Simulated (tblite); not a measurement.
**Geometry relaxation of C₅H₁₁N₂Si**

The run: geometry relaxation of C₅H₁₁N₂Si, multiplicity 2. Method and program: GFN2-xTB geometry optimisation, gas phase (tblite 0.8.0).

It belongs to a series of runs on one base structure; here: H removed from Si.

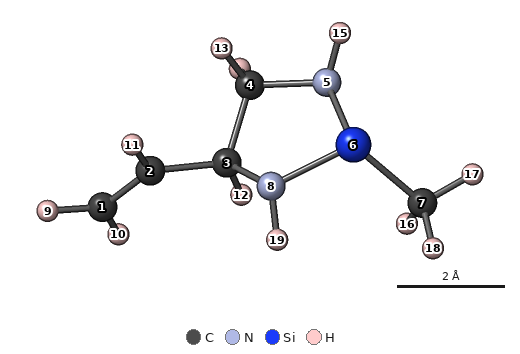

*The structure as given in the input (ball-and-stick view, seen at a tilt; atoms are numbered from 1 in the order of the input).*

Bond lengths as drawn: C–C 1.34 to 1.55 Å, C–H 1.08 to 1.11 Å, C–N 1.48 Å, C–Si 1.85 Å, H–N 1.01 to 1.02 Å and N–Si 1.72 to 1.74 Å.

## The input
```
{"job": {"kind": "relax", "xc": "GFN2-xTB", "basis": "xTB"}, "charge": 0, "multiplicity": 2}
C      3.087400     0.707900    -0.538200
C      2.168800    -0.073800     0.047600
C      0.702500     0.011400    -0.153800
C      0.079100    -1.260600    -0.776200
N     -1.337200    -1.273000    -0.332000
Si    -1.609800    -0.448700     1.150300
C     -2.817700     0.926000     0.907700
N      0.012400     0.171300     1.146000
H      4.142700     0.588400    -0.329200
H      2.782300     1.489400    -1.229000
H      2.514100    -0.843300     0.751000
H      0.436300     0.868800    -0.796200
H      0.575200    -2.168600    -0.380000
H      0.154200    -1.267400    -1.863200
H     -1.669200    -2.222500    -0.285600
H     -2.555000     1.553400     0.068400
H     -3.824000     0.534900     0.737700
H     -2.866500     1.562000     1.794800
H      0.014600     1.153600     1.401900
```

The first line tells a small driver script what to run in tblite; the rest is the geometry in Å.

Launch command:
```bash
OMP_NUM_THREADS=1 python <driver script> task.json out
```

## What the program printed
```
step      E/eV     max force
  0    -647.99765    1.607
  1    -648.11026    1.002
  2    -648.15384    0.718
  3    -648.19614    0.577
  4    -648.24814    0.515
  5    -648.27239    0.461
  6    -648.29734    0.328
  7    -648.31044    0.299
  8    -648.32100    0.227
  9    -648.33089    0.253
 10    -648.34022    0.187
 11    -648.34526    0.131
 12    -648.34780    0.116
 13    -648.35031    0.122
 14    -648.35371    0.125
 15    -648.35713    0.142
 16    -648.35981    0.156
 17    -648.36196    0.160
 18    -648.36439    0.142
 19    -648.36724    0.123
 20    -648.37016    0.140
 21    -648.37292    0.131
 22    -648.37602    0.120
 23    -648.37945    0.128
 24    -648.38251    0.113
 25    -648.38417    0.087
 26    -648.38522    0.059
 27    -648.38594    0.064
 28    -648.38657    0.078
 29    -648.38705    0.060
 30    -648.38749    0.066
 31    -648.38794    0.045
 32    -648.38841    0.057
 33    -648.38883    0.057
 34    -648.38928    0.054
 35    -648.38985    0.058
 36    -648.39058    0.074
 37    -648.39135    0.065
 38    -648.39201    0.053
 39    -648.39255    0.047
 40    -648.39305    0.047
 41    -648.39349    0.047
 42    -648.39381    0.035
 43    -648.39405    0.030
 44    -648.39427    0.033
 45    -648.39447    0.033
 46    -648.39463    0.027
 47    -648.39473    0.028
 48    -648.39481    0.023
 49    -648.39489    0.019
 50    -648.39497    0.020
 51    -648.39505    0.022
 52    -648.39515    0.028
 53    -648.39527    0.036
 54    -648.39542    0.039
 55    -648.39556    0.034
 56    -648.39569    0.032
 57    -648.39581    0.022
 58    -648.39591    0.025
 59    -648.39602    0.026
 60    -648.39615    0.025
 61    -648.39632    0.032
 62    -648.39654    0.042
 63    -648.39676    0.042
 64    -648.39694    0.032
 65    -648.39707    0.022
 66    -648.39718    0.022
 67    -648.39732    0.025
 68    -648.39746    0.034
 69    -648.39761    0.035
 70    -648.39779    0.034
 71    -648.39803    0.034
 72    -648.39829    0.033
 73    -648.39849    0.026
 74    -648.39862    0.024
 75    -648.39873    0.022
 76    -648.39885    0.022
 77    -648.39898    0.027
 78    -648.39910    0.029
 79    -648.39923    0.027
 80    -648.39939    0.032
 81    -648.39960    0.034
 82    -648.39980    0.033
 83    -648.39995    0.032
 84    -648.40004    0.025
 85    -648.40011    0.018
 86    -648.40017    0.014
 87    -648.40021    0.013
 88    -648.40024    0.013
 89    -648.40027    0.013
 90    -648.40031    0.014
 91    -648.40036    0.012
 92    -648.40040    0.014
 93    -648.40043    0.014
 94    -648.40047    0.013
 95    -648.40051    0.013
 96    -648.40056    0.015
 97    -648.40060    0.014
 98    -648.40063    0.012
 99    -648.40065    0.013
100    -648.40069    0.014
101    -648.40074    0.018
102    -648.40084    0.023
103    -648.40099    0.022
104    -648.40110    0.017
105    -648.40116    0.015
106    -648.40118    0.012
107    -648.40120    0.014
108    -648.40121    0.008
```

## Trajectory as extended XYZ (Å, eV, eV/Å), 6 of the 109 frames kept, from step=0 to step=108
```
19
Properties=species:S:1:pos:R:3:forces:R:3 step=0 energy=-647.99765
C     3.0874    0.7079   -0.5382   -0.9170  -0.4490   0.3830
C     2.1688   -0.0738    0.0476    1.2780   0.1520  -0.1520
C     0.7025    0.0114   -0.1538   -0.8900  -0.1430   0.1850
C     0.0791   -1.2606   -0.7762   -0.5020  -0.1360   1.0180
N    -1.3372   -1.2730   -0.3320    0.6160  -1.0240  -0.9090
Si   -1.6098   -0.4487    1.1503    1.1950  -0.3940   0.4430
C    -2.8177    0.9260    0.9077   -1.4020   0.7300   0.2920
N     0.0124    0.1713    1.1460    0.3450   0.8700  -0.1440
H     4.1427    0.5884   -0.3292   -0.2490   0.0950  -0.1180
H     2.7823    1.4894   -1.2290    0.2170  -0.2040   0.1600
H     2.5141   -0.8433    0.7510   -0.3230   0.3050  -0.2920
H     0.4363    0.8688   -0.7962    0.2080  -0.1380  -0.0270
H     0.5752   -2.1686   -0.3800    0.0280   0.3900  -0.1720
H     0.1542   -1.2674   -1.8632   -0.1270   0.0810   0.0140
H    -1.6692   -2.2225   -0.2856   -0.1630  -0.1720  -0.5810
H    -2.5550    1.5534    0.0684    0.0640   0.1190  -0.2510
H    -3.8240    0.5349    0.7377    0.1380   0.1800   0.0100
H    -2.8665    1.5620    1.7948   -0.0240  -0.0970  -0.1370
H     0.0146    1.1536    1.4019    0.5070  -0.1650   0.2780
19
Properties=species:S:1:pos:R:3:forces:R:3 step=22 energy=-648.37602
C     3.0736    0.6905   -0.5416    0.0100   0.0540   0.0550
C     2.1766   -0.0877    0.0341   -0.0310  -0.0410  -0.0020
C     0.7034    0.0279   -0.1807   -0.0950  -0.0150   0.0150
C     0.0862   -1.2722   -0.7181   -0.0500  -0.0800   0.0690
N    -1.2970   -1.3011   -0.2945    0.0080   0.0790  -0.0340
Si   -1.5500   -0.3814    1.1570    0.0040   0.0960   0.0380
C    -2.9241    0.9308    0.9127   -0.0250  -0.0150   0.0060
N     0.0414    0.2793    1.0872   -0.0330  -0.0350  -0.0370
H     4.1280    0.5976   -0.3433   -0.0050   0.0000  -0.0130
H     2.7786    1.4704   -1.2269    0.0470  -0.0620  -0.0240
H     2.4527   -0.8478    0.7528    0.0950  -0.0070  -0.0410
H     0.4977    0.8376   -0.8960   -0.0190   0.0810  -0.0290
H     0.6499   -2.1238   -0.3153   -0.0020  -0.0820   0.0510
H     0.1517   -1.3214   -1.8112   -0.0130   0.0800   0.0470
H    -1.7692   -2.1721   -0.4799    0.0820   0.0410  -0.0470
H    -2.6952    1.5520    0.0451   -0.0750  -0.0470   0.0810
H    -3.8980    0.4729    0.7630    0.0760   0.0250  -0.0080
H    -2.9941    1.5750    1.7870    0.0170  -0.0590  -0.0910
H     0.3781    1.0827    1.5906    0.0080  -0.0130  -0.0360
19
Properties=species:S:1:pos:R:3:forces:R:3 step=43 energy=-648.39405
C     3.1053    0.6801   -0.5542   -0.0100  -0.0280   0.0030
C     2.2084   -0.0999    0.0221   -0.0150  -0.0050  -0.0030
C     0.7311    0.0267   -0.1723   -0.0050   0.0210  -0.0010
C     0.0895   -1.2689   -0.6853    0.0160   0.0120  -0.0020
N    -1.3052   -1.2093   -0.3202   -0.0010   0.0080  -0.0190
Si   -1.5336   -0.3317    1.1620   -0.0090  -0.0140  -0.0110
C    -2.9758    0.8978    0.9229    0.0000   0.0050  -0.0040
N     0.0696    0.2975    1.0918    0.0030   0.0120   0.0220
H     4.1609    0.5723   -0.3692   -0.0060  -0.0080  -0.0050
H     2.8207    1.4567   -1.2467   -0.0050  -0.0120   0.0240
H     2.5066   -0.8739    0.7171    0.0100   0.0150   0.0070
H     0.5282    0.8356   -0.8925   -0.0080   0.0040  -0.0250
H     0.5958   -2.1304   -0.2256   -0.0020  -0.0100   0.0030
H     0.1993   -1.3471   -1.7713   -0.0070  -0.0090  -0.0040
H    -1.8266   -2.0345   -0.5678    0.0280   0.0000  -0.0020
H    -2.8159    1.5132    0.0404    0.0040   0.0130  -0.0160
H    -3.9169    0.3739    0.7994   -0.0060  -0.0170   0.0180
H    -3.0713    1.5538    1.7810    0.0010  -0.0040   0.0210
H     0.4200    1.0975    1.5903    0.0110   0.0150  -0.0060
19
Properties=species:S:1:pos:R:3:forces:R:3 step=65 energy=-648.39707
C     3.1252    0.6462   -0.5529    0.0030   0.0060   0.0020
C     2.2097   -0.1007    0.0365   -0.0050  -0.0020  -0.0060
C     0.7379    0.0472   -0.1841   -0.0050  -0.0050  -0.0030
C     0.1030   -1.2537   -0.6907    0.0060  -0.0070  -0.0060
N    -1.2994   -1.1886   -0.3566    0.0220   0.0020   0.0030
Si   -1.5382   -0.3266    1.1354    0.0040  -0.0040   0.0050
C    -3.0033    0.8832    0.9498    0.0030   0.0020   0.0030
N     0.0487    0.3425    1.0580    0.0000  -0.0150  -0.0030
H     4.1784    0.5215   -0.3670   -0.0020  -0.0110   0.0120
H     2.8547    1.4171   -1.2563    0.0050   0.0000  -0.0060
H     2.4886   -0.8692    0.7454   -0.0040   0.0170   0.0140
H     0.5596    0.8463   -0.9220   -0.0070  -0.0030  -0.0080
H     0.5990   -2.1068   -0.2033   -0.0150  -0.0070  -0.0090
H     0.2356   -1.3555   -1.7720   -0.0030   0.0130  -0.0030
H    -1.8046   -2.0243   -0.6026   -0.0160   0.0040   0.0050
H    -2.8836    1.5079    0.0668   -0.0150  -0.0070   0.0030
H    -3.9428    0.3482    0.8642    0.0170  -0.0060  -0.0080
H    -3.0722    1.5298    1.8181    0.0080   0.0010   0.0000
H     0.3938    1.1448    1.5556    0.0050   0.0210   0.0060
19
Properties=species:S:1:pos:R:3:forces:R:3 step=86 energy=-648.40017
C     3.1638    0.5906   -0.5387   -0.0020   0.0010  -0.0020
C     2.2048   -0.0883    0.0626   -0.0030   0.0030   0.0050
C     0.7445    0.0749   -0.2190   -0.0050  -0.0060  -0.0040
C     0.1085   -1.2292   -0.7207   -0.0080  -0.0050   0.0000
N    -1.2932   -1.1655   -0.3836    0.0020  -0.0050   0.0020
Si   -1.5257   -0.3199    1.1187   -0.0050  -0.0080  -0.0080
C    -3.0289    0.8476    0.9992   -0.0030  -0.0030  -0.0050
N     0.0281    0.4110    0.9946   -0.0020   0.0060   0.0020
H     4.2032    0.4585   -0.2904    0.0020  -0.0120  -0.0040
H     2.9462    1.3072   -1.3140    0.0030   0.0090  -0.0030
H     2.4318   -0.8006    0.8449    0.0070  -0.0010   0.0030
H     0.6002    0.8598   -0.9790    0.0100   0.0000  -0.0010
H     0.6038   -2.0838   -0.2350    0.0020   0.0030  -0.0050
H     0.2395   -1.3315   -1.8024   -0.0070   0.0090   0.0050
H    -1.8024   -1.9970   -0.6370    0.0060   0.0100   0.0080
H    -2.9790    1.4686    0.1077    0.0040  -0.0020  -0.0020
H    -3.9549    0.2846    0.9691    0.0020  -0.0050   0.0030
H    -3.0657    1.4973    1.8669   -0.0050   0.0040  -0.0020
H     0.3656    1.2247    1.4783    0.0030   0.0050   0.0090
19
Properties=species:S:1:pos:R:3:forces:R:3 step=108 energy=-648.40121
C     3.1849    0.5472   -0.5365   -0.0010  -0.0040   0.0000
C     2.2008   -0.0828    0.0773   -0.0020   0.0010   0.0000
C     0.7475    0.1051   -0.2288   -0.0030   0.0030   0.0050
C     0.1069   -1.1969   -0.7360    0.0040   0.0020  -0.0010
N    -1.2877   -1.1549   -0.3719    0.0020  -0.0020  -0.0030
Si   -1.5156   -0.3069    1.1287   -0.0010   0.0040  -0.0020
C    -3.0492    0.8204    1.0122    0.0000   0.0000  -0.0010
N     0.0132    0.4657    0.9653    0.0000  -0.0010   0.0010
H     4.2176    0.3884   -0.2761    0.0020  -0.0030   0.0030
H     2.9974    1.2463   -1.3352   -0.0040   0.0040  -0.0050
H     2.4007   -0.7774    0.8827    0.0060  -0.0020   0.0030
H     0.6323    0.8869   -0.9968    0.0010   0.0020   0.0030
H     0.6199   -2.0562   -0.2775    0.0010   0.0030   0.0010
H     0.2159   -1.2790   -1.8217    0.0000  -0.0010  -0.0020
H    -1.7866   -1.9954   -0.6143   -0.0070  -0.0030   0.0010
H    -3.0288    1.4195    0.1046   -0.0020  -0.0020   0.0040
H    -3.9600    0.2318    1.0113    0.0040   0.0020   0.0000
H    -3.0900    1.4904    1.8642    0.0000  -0.0020  -0.0030
H     0.3709    1.2570    1.4708    0.0010  -0.0030  -0.0040
```

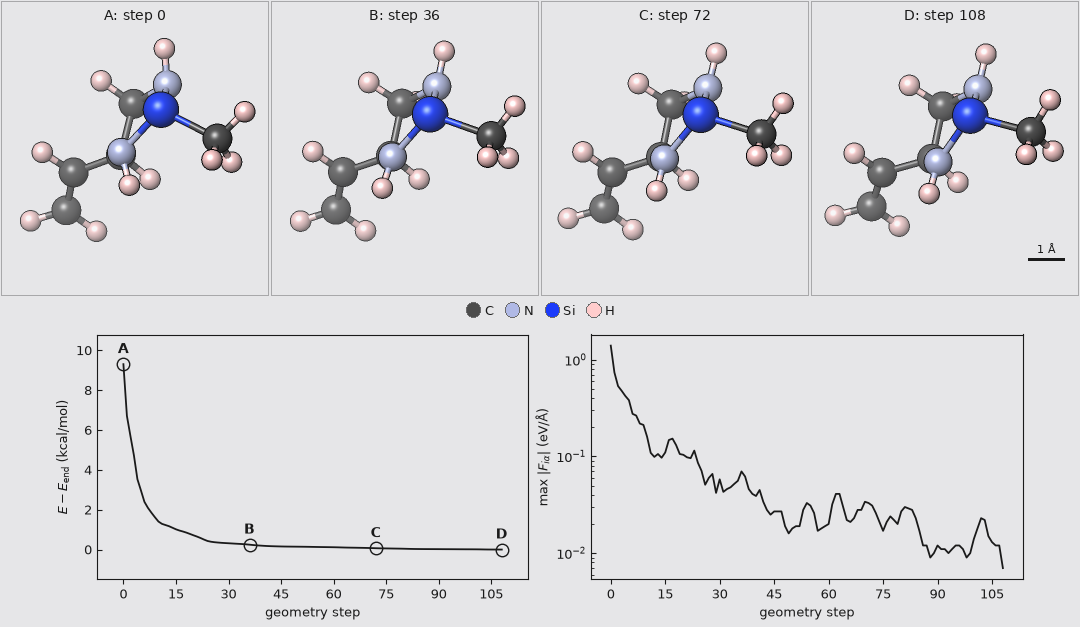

*Frames of the relaxation (ball-and-stick view, seen at a tilt) above the curves, on which the letters mark them (steps are counted from 0).*

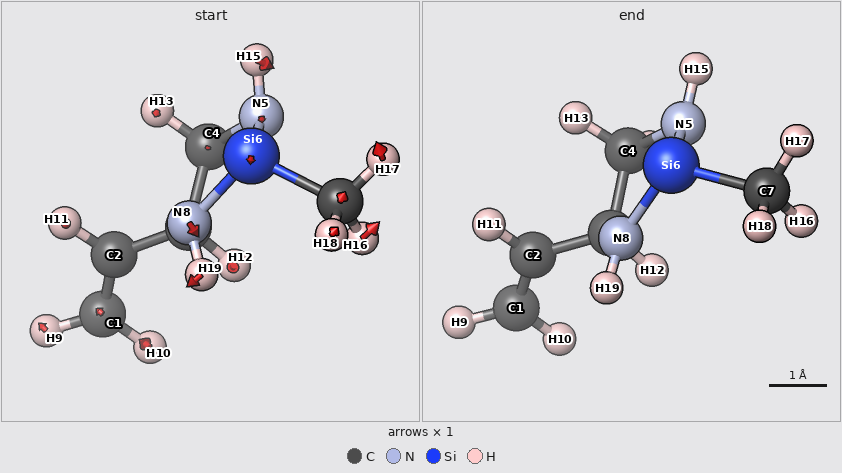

*Before (left) and after (right) the relaxation, at one scale (ball-and-stick view, seen at a tilt). The red arrows give the displacements, at true length.*

Over 108 geometry steps the energy falls by 9.31 kcal/mol. The largest force component goes from 1.4 to 0.007 eV/Å. The largest move after the best rigid fit is that of H16, 0.50 Å. By element the largest moves are H 0.50 Å, N 0.35 Å, C 0.28 Å, Si 0.17 Å. Distances before and after: Si6–C7 1.846 → 1.907 Å, C4–N5 1.484 → 1.442 Å, C3–N8 1.480 → 1.447 Å, C1–C2 1.341 → 1.320 Å. Among the angles that change: Si6–N8–H19 110.3° → 128.5°, Si6–N5–H15 111.1° → 123.4°, C3–N8–H19 109.0° → 115.5°. (Atoms are counted from 1 in the order of the input.)

## Key numbers

| quantity | value |
| --- | --- |
| outcome | converged |
| total energy | −648.4012 eV |
| hardware | 1 CPU thread, shared host |
| wall time | 0.86 s |
| peak memory | 0.18 GiB |

Hardware: one thread of Arm Neoverse V1. The machine was shared with other jobs.
